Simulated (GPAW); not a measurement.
# GeCl₂: geometry relaxation (part 1 of 5)

The run: geometry relaxation of GeCl₂, SMILES [Cl][Ge][Cl]. Method and program: vdW-DF2/real-space grid, scalar-relativistic datasets (GPAW 26.7.0).

The atoms were displaced at random from an optimised geometry.

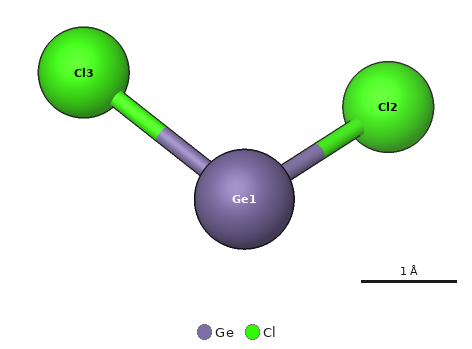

*The input geometry (ball-and-stick view, seen at an oblique angle; atoms are numbered from 1 in the order of the input). Sticks mark near contacts.*

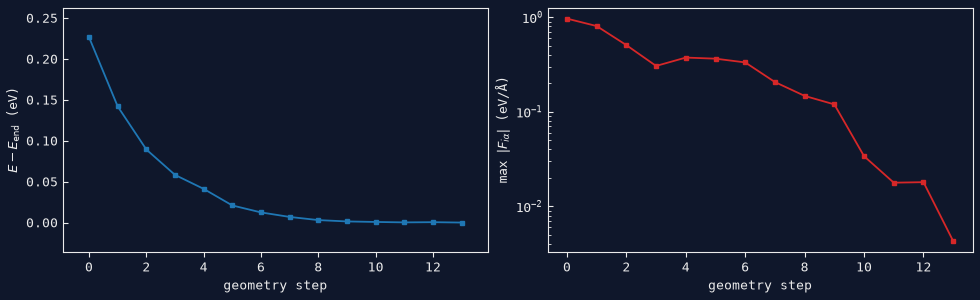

*Progress of the relaxation, step by step (steps are counted from 0).*

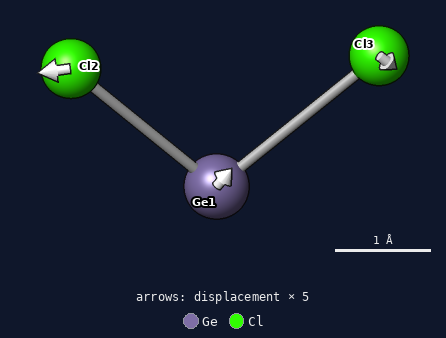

*The starting structure with the displacements as white arrows, magnified 5 times (ball-and-stick view, seen at a tilt). The two geometries are laid on each other by the best rigid fit.*

Cl2 moves most after the best rigid fit: 0.074 Å. Largest moves by element: Cl 0.074 Å, Ge 0.057 Å. Among the contacts that change: Ge1–Cl3 2.296 → 2.246 Å, Ge1–Cl2 2.205 → 2.246 Å. Among the angles that change: Cl2–Ge1–Cl3 92.9° → 97.5°. After 13 geometry steps the energy has fallen by 0.227 eV. Largest force component: 0.97 eV/Å at the start, 0.0043 eV/Å at the end. (Atoms are counted from 1 in the order of the input.)

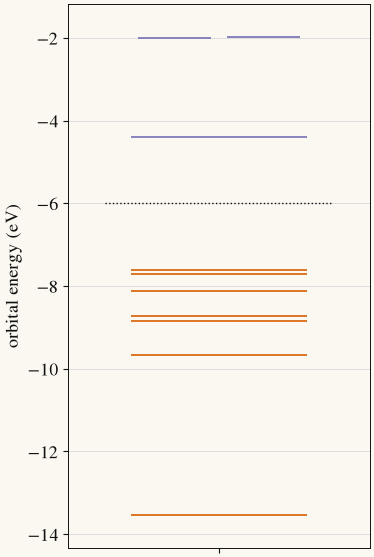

*Orbital energies near the frontier; the dotted line parts filled from empty levels, and levels within 0.02 eV of each other stand side by side.*

Highest filled −7.61 eV, lowest empty −4.40 eV, 3.21 eV apart.

The input and output of the run follow.

### Input file (calc.py)
```python
import numpy as np
from ase import Atoms
from ase.io import write
from ase.optimize import BFGSLineSearch
from ase.units import Bohr
from gpaw import GPAW

# Structure
positions_bohr = np.array(
              [[  0.174526,  -0.132313,  -2.001683],
               [  3.129749,   0.147616,   0.922986],
               [ -3.032349,   0.291796,   0.889245]])
atoms = Atoms(['Ge', 'Cl', 'Cl'], positions=positions_bohr * Bohr)
atoms.center(vacuum=4.5)

# Ground state
calc = GPAW(mode='fd',
            maxiter=60,
            h=0.28,
            symmetry='off',
            xc={'name': 'vdW-DF2', 'backend': 'libvdwxc'},
            txt='-')
atoms.calc = calc

opt = BFGSLineSearch(atoms, trajectory='molecule.traj')
converged = opt.run(fmax=0.01, steps=40)
print('Converged:', converged)
print(f'Final energy: {atoms.get_potential_energy():.5f} eV')
print(f'r(Cl1-Ge0)              {atoms.get_distance(1, 0):.4f} Ang')
print(f'r(Cl2-Ge0): {atoms.get_distance(2, 0):.4f} Ang')
write('relaxed.xyz', atoms)
```

Command:
```bash
python calc.py > calc.log
```

### The program's output
```
__  _  _
 | _ |_)|_||  |
 |__||  | ||/\| - 26.7.0

units:  Angstrom and eV
cores:  1
OpenMP: False

Versions:
  Python: 3.12.14
  ASE:    3.29.0
  Numpy:  2.5.5
  Scipy:  1.18.1
  Libxc:  7.0.0

        _gpaw.cpython-312-aarch64-linux-gnu.so

Input parameters:
  mode=FD(),
  h=0.28,
  maxiter=60,
  symmetry=Symmetry(point_group=False, time_reversal=False),
  xc=XC(name='vdW-DF2', backend='libvdwxc')

Diagonalizing LCAO Hamiltonian
Converting LCAO to fd mode
       .-----------------------------.
      /|                             |
     / |                             |
    /  |                             |
   /   |                             |
  /    |                             |
 *     |                             |
 |     |                             |
 |     |       Cl                    |
 |     |               Cl            |
 |     |                             |
 |     |           Ge                |
 |     |                             |
 |     .-----------------------------.
 |    /                             /
 |   /                             /
 |  /                             /
 | /                             /
 |/                             /
 *-----------------------------*

Atoms  # Å, Bohr magnetons
|   | symbol |        x |        y |        z |    initial magnetic moments |
|---|--------|----------|----------|----------|-----------------------------|
| 0 |     Ge | 6.197005 | 4.500000 | 4.500000 | ( 0.0000,  0.0000,  0.0000) |
| 1 |     Cl | 7.760842 | 4.648132 | 6.047668 | ( 0.0000,  0.0000,  0.0000) |
| 2 |     Cl | 4.500000 | 4.724429 | 6.029813 | ( 0.0000,  0.0000,  0.0000) |

Unit cell  # Å
| periodic |         x |        y |         z |   lengths |    angles |
|----------|-----------|----------|-----------|-----------|-----------|
|       no | 12.260842 | 0.000000 |  0.000000 | 12.260842 | 90.000000 |
|       no |  0.000000 | 9.224429 |  0.000000 |  9.224429 | 90.000000 |
|       no |  0.000000 | 0.000000 | 10.547668 | 10.547668 | 90.000000 |

Number of symmetries: 1
Symmetry operations  # r_c * U_cc + t_c -> r_c
|   | kind |            matrix            |
|---|------|------------------------------|
| 0 |  E   |  1, 0, 0,  0, 1, 0,  0, 0, 1 |

BZ-sampling:
  Number of BZ points: 1
  Number of IBZ points: 1

  Monkhorst-Pack size: [1, 1, 1]
  Monkhorst-Pack shift: [0, 0, 0]

K-points  # in reciprocal-cell coordinates
|   |                                coordinates |     weight |
|---|--------------------------------------------|------------|
| 0 | (  0.00000000,   0.00000000,   0.00000000) | 1.00000000 |

Uniform wave function grid shape: (np.int64(43), np.int64(31), np.int64(35))
Spin-components: 1 (collinear spins)
Bands:           12
Projectors:      15
Spin-degeneracy: 2
Datatype:        float64

  Storage: CPU
  Wave functions: 4_478_880 bytes (4_478_880 per core)

Parallelization:
  kpt:    1
  domain: 1
  band:   1

Density:
  Valence electrons: 18.0
  Components: 1
  Grid points: [44 32 36]
  Charge: 0.0  # |e|

Potential:
  Grid points: [44 32 36]

species:
  Ge:
    name:    Germanium
    Z:       32.0
    valence: 4
    core:    28
    charge:  0.0  # [|e|]
    file:    Ge.PBE.gz
    compensation charges:
      type: gauss
      rc: 0.32  # [Å]
      lmax: 2
    cutoffs:
      filter: 1.77  # [Å]
      core: 3.42  # [Å]
    projectors
    | kind |    occ | energy [eV] | rcut [Å] |
    |------|--------|-------------|----------|
    |   4s |  2.000 |     -11.726 |    1.005 |
    |   4p |  2.000 |      -3.896 |    1.005 |
    |    s |        |      15.485 |    1.005 |
    |    p |        |      23.315 |    1.005 |
    |    d |        |       0.000 |    1.005 |

    Using partial waves for Ge as LCAO basis

  Cl:
    name:    Chlorine
    Z:       17.0
    valence: 7
    core:    10
    charge:  0.0  # [|e|]
    file:    Cl.PBE.gz
    compensation charges:
      type: gauss
      rc: 0.25  # [Å]
      lmax: 2
    cutoffs:
      filter: 1.40  # [Å]
      core: 1.49  # [Å]
    projectors
    | kind |    occ | energy [eV] | rcut [Å] |
    |------|--------|-------------|----------|
    |   3s |  2.000 |     -20.689 |    0.794 |
    |   3p |  5.000 |      -8.594 |    0.794 |
    |    s |        |       6.523 |    0.794 |
    |    p |        |      18.617 |    0.794 |
    |    d |        |       0.000 |    0.794 |

    Using partial waves for Cl as LCAO basis

Reference energy: -82207.536644  # eV

eigensolver:
  PPCG
  Converge bands: occupied
  niter=2

density mixing:
  MSR1-Mixer
  Pratt-step length: 0.05
  Maximum mixing coefficient: 0.75
  Old densities: 10
  SVD Regularization: 0.005
  Good broyden scale: 1.0
  Trust region scale: 1.0
  Backstep threshold: 4.0
  History deletion threshold: 6.0
  Fourier metric: weight=20.0, sigma=0.015

occupation numbers:
  # Zero width

FastPoissonSolver using
    Stencil: 6*3+1=19 point O(h^6) finite-difference Laplacian
    FFT axes: []
    FST axes: [np.int64(1), np.int64(2), np.int64(0)]

xc functional:
  name: vdW-DF2 with libvdwxc
  Mode: serial
  Semilocal: GGA_X_RPW86+LDA_C_PW with 2 nearest neighbor stencil
  Local blocksize: 88 x 64 x 72
  PAW datasets: PBE
interpolation: tri-quintic # 5. degree polynomial

Initialization done in: 0.769 s

convergence criteria:
- Maximum [total energy] change in last 3 cyles: 0.0005 eV / valence electron
- Maximum integral of absolute [dens]ity change: 0.0001 electrons / valence electron
- Maximum integral of absolute [eigenst]ate change: 4e-08 eV^2 / valence electron
maximum number of iterations: 60

SCF iterations
|iter     |     time |      energy | eigst |  dens |
|---------|----------|-------------|-------|-------|
|iter:   1| 00:00:01 | -141.303550 | +0.02 |       |
|iter:   2| 00:00:02 | -141.115881 | -0.77 | -0.97 |
|iter:   3| 00:00:02 | -140.405220 | -0.68 | -1.01 |
|iter:   4| 00:00:03 | -140.399163 | -1.51 | -1.54 |
|iter:   5| 00:00:03 | -140.399475c| -2.29 | -1.88 |
|iter:   6| 00:00:04 | -140.399326c| -2.84 | -2.42 |
|iter:   7| 00:00:04 | -140.399392c| -3.58 | -2.87 |
|iter:   8| 00:00:05 | -140.399401c| -4.33 | -3.33 |
|iter:   9| 00:00:06 | -140.399403c| -4.98 | -3.76 |
|iter:  10| 00:00:06 | -140.399403c| -5.53 | -4.27c|
|iter:  11| 00:00:07 | -140.399404c| -6.11 | -4.71c|
|iter:  12| 00:00:07 | -140.399404c| -6.65 | -5.08c|
|iter:  13| 00:00:08 | -140.399404c| -7.20 | -5.37c|
|iter:  14| 00:00:08 | -140.399404c| -7.45c| -5.64c|

Converged in 14 steps
SCF loop duration: 7.616 s (0.544 s/step)
Energy contributions relative to reference atoms: (reference = -82207.536644)

Energy contributions:
  Kinetic:          23.693338
  Coulomb:         -25.875404
  Zero:              1.632249
  External:          0.000000
  Xc:             -139.849587
  Entropy:           0.000000
  Spinorbit:         0.000000
  ----------------------------
  Free energy:    -140.399404
  Extrapolated:   -140.399404

dipole moment: (0.111505, -0.073639, -0.612177)  # |e|*Ang

Fermi level: -5.978
Eigenvalues  # (at kpt = [0.000, 0.000, 0.000])
| band index |      eig [eV] | occ [0-2] |
|------------|---------------|-----------|
|          0 |       -20.936 |     2.000 |
|          1 |       -20.157 |     2.000 |
|          2 |       -13.547 |     2.000 |
|          3 |        -9.591 |     2.000 |
|          4 |        -8.911 |     2.000 |
|          5 |        -8.760 |     2.000 |
|          6 |        -7.995 |     2.000 |
|          7 |        -7.689 |     2.000 |
|          8 |        -7.523 |     2.000 |
|          9 |        -4.434 |     0.000 |
|         10 |        -2.239 |     0.000 |
|         11 |        -1.852 |     0.000 |

Gap: 3.089 eV
Transition (v -> c):
  (s=0, k=0, n=8, [0.00, 0.00, 0.00]) -> (s=0, k=0, n=9, [0.00, 0.00, 0.00])
No difference between direct/indirect transitions
vacuum-level: 0.000  # V

Forces  # eV/Ang
|        x |       y |        z |
|----------|---------|----------|
| -0.64701 | 0.11135 |  0.13893 |  # Ge   0
|  0.36995 | 0.63474 | -0.69034 |  # Cl   1
|  0.22317 | 0.39085 | -0.96763 |  # Cl   2

Force computation time: 0.012  # s
                Step[ FC]     Time          Energy          fmax
BFGSLineSearch:    0[  0] 00:00:09     -140.399404       1.0672
       .-----------------------------.
      /|                             |
     / |                             |
    /  |                             |
   /   |                             |
  /    |                             |
 *     |                             |
 |     |                             |
 |     |                             |
 |     |       Cl      Cl            |
 |     |                             |
 |     |           Ge                |
 |     |                             |
 |     .-----------------------------.
 |    /                             /
 |   /                             /
 |  /                             /
 | /                             /
 |/                             /
 *-----------------------------*

Atoms  # Å, Bohr magnetons
|   | symbol |        x |        y |        z |    initial magnetic moments |
|---|--------|----------|----------|----------|-----------------------------|
| 0 |     Ge | 6.132304 | 4.511135 | 4.513893 | ( 0.0000,  0.0000,  0.0000) |
| 1 |     Cl | 7.797837 | 4.711606 | 5.978635 | ( 0.0000,  0.0000,  0.0000) |
| 2 |     Cl | 4.522317 | 4.763514 | 5.933050 | ( 0.0000,  0.0000,  0.0000) |

Unit cell  # Å
| periodic |         x |        y |         z |   lengths |    angles |
|----------|-----------|----------|-----------|-----------|-----------|
|       no | 12.260842 | 0.000000 |  0.000000 | 12.260842 | 90.000000 |
|       no |  0.000000 | 9.224429 |  0.000000 |  9.224429 | 90.000000 |
|       no |  0.000000 | 0.000000 | 10.547668 | 10.547668 | 90.000000 |

Initialization done in: 0.499 s

convergence criteria:
- Maximum [total energy] change in last 3 cyles: 0.0005 eV / valence electron
- Maximum integral of absolute [dens]ity change: 0.0001 electrons / valence electron
- Maximum integral of absolute [eigenst]ate change: 4e-08 eV^2 / valence electron
maximum number of iterations: 60

SCF iterations
|iter     |     time |      energy | eigst |  dens |
|---------|----------|-------------|-------|-------|
|iter:   1| 00:00:09 | -137.161776 | -0.78 |       |
|iter:   2| 00:00:10 | -137.308045 | -1.73 | -1.60 |
|iter:   3| 00:00:10 | -138.108547 | -1.90 | -1.66 |
|iter:   4| 00:00:11 | -139.178829 | -1.87 | -1.94 |
|iter:   5| 00:00:11 | -140.045612 | -2.72 | -2.29 |
|iter:   6| 00:00:12 | -140.348967 | -3.43 | -2.81 |
|iter:   7| 00:00:13 | -140.432737 | -4.18 | -3.18 |
|iter:   8| 00:00:13 | -140.434769 | -4.91 | -3.60 |
|iter:   9| 00:00:14 | -140.442524 | -5.78 | -4.10c|
|iter:  10| 00:00:14 | -140.441632c| -6.35 | -4.55c|
|iter:  11| 00:00:15 | -140.442270c| -6.94 | -4.93c|
|iter:  12| 00:00:16 | -140.442073c| -7.51c| -5.42c|

Converged in 12 steps
SCF loop duration: 6.491 s (0.541 s/step)
Energy contributions relative to reference atoms: (reference = -82207.536644)

Energy contributions:
  Kinetic:          29.310953
  Coulomb:         -30.778972
  Zero:              1.675464
  External:          0.000000
  Xc:             -140.649519
  Entropy:           0.000000
  Spinorbit:         0.000000
  ----------------------------
  Free energy:    -140.442073
  Extrapolated:   -140.442073

dipole moment: (-0.075700, -0.076339, -0.497053)  # |e|*Ang

Fermi level: -5.881
Eigenvalues  # (at kpt = [0.000, 0.000, 0.000])
| band index |      eig [eV] | occ [0-2] |
|------------|---------------|-----------|
|          0 |       -21.122 |     2.000 |
|          1 |       -20.373 |     2.000 |
|          2 |       -13.522 |     2.000 |
|          3 |        -9.795 |     2.000 |
|          4 |        -8.988 |     2.000 |
|          5 |        -8.913 |     2.000 |
|          6 |        -8.165 |     2.000 |
|          7 |        -7.716 |     2.000 |
|          8 |        -7.515 |     2.000 |
|          9 |        -4.247 |     0.000 |
|         10 |        -1.826 |     0.000 |
|         11 |        -1.599 |     0.000 |

Gap: 3.268 eV
Transition (v -> c):
  (s=0, k=0, n=8, [0.00, 0.00, 0.00]) -> (s=0, k=0, n=9, [0.00, 0.00, 0.00])
No difference between direct/indirect transitions
vacuum-level: 0.000  # V
```

Timing: the GPAW run behind this (3 atoms in its input) took 1.9 min of wall time on one thread of Arm Neoverse V2. The host was shared, so the time is rough.
